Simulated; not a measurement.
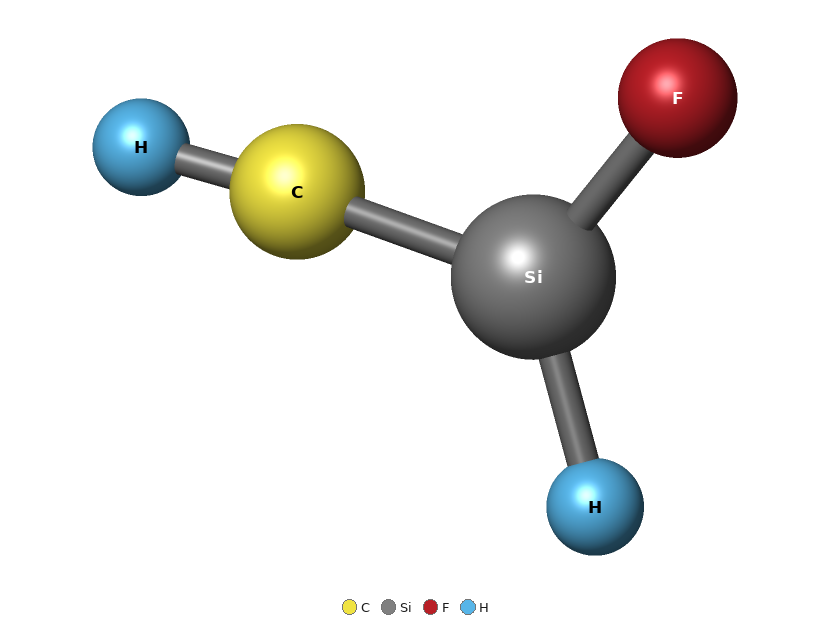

The species has charge +1 and is a spin singlet. Computed geometry: PBE0-D4/def2-TZVP optimisation. No frequency run is at hand to confirm it as a minimum. Level of theory: RKS PBE0-D4/def2-TZVPP.

What is the HOMO–LUMO gap?

2.72 eV.

Estimate the HOMO energy (Kohn–Sham orbital).

−14.31 eV.

Run time: the PBE0-D4/def2-TZVPP run behind this (5 atoms in its input) took 2 s on 2 threads of Arm Neoverse V2. The host was shared with other jobs. The program was a development build.
